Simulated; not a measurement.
System: C3H4Si.

```xyz
8

C    -0.3622    2.1144    0.1346
C    -0.1554    0.6860    0.0865
C    -0.0014   -0.5221    0.0519
Si    0.4833   -2.2732   -0.0100
H    -1.2476    2.4045   -0.4369
H     0.5019    2.6595   -0.2534
H    -0.5202    2.4286    1.1705
H    -0.9530   -2.7903    0.0033
```

Geometry: PBE0-D4/def2-TZVP.

The calculation used an electronic-structure code, RKS PBE0-D4/def2-TZVPP.

Predict the electron density and electron localisation function between the atoms.

Answer. C–C (1.22 Å): the density is about 2.8 e/Å³ at the midpoint; the ELF peaks at about 0.85 between the atoms: a short, multiple covalent bond.
C–Si (1.82 Å): ρ is about 0.97 e/Å³ halfway; the ELF peaks at about 0.95 between the atoms; localised, covalent bonding.
C–H (1.09 Å): ρ at the midpoint is about 2 e/Å³; the ELF climbs to about 1 towards the hydrogen, as it does in any bond to H: an ordinary covalent bond to hydrogen.

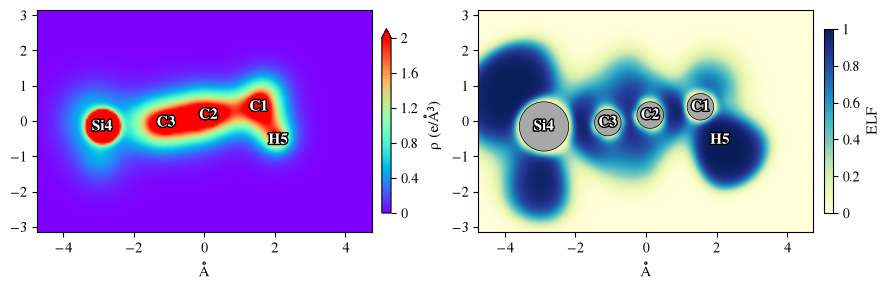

Computed electron density and electron localisation function on the plane of atoms C2, C1 and H5, in this order. Grey discs cover the atomic cores in the ELF map. 

Cost: the PBE0-D4/def2-TZVPP run behind this (8 atoms in its input) took 2.5 s of wall time on 2 threads of Arm Neoverse V1. Launch command: `dft run in.yaml --threads 2 --pin off --events-out ev --progress --plain --max-ram 4352MiB`. The host was shared with other jobs. The program was a development build.
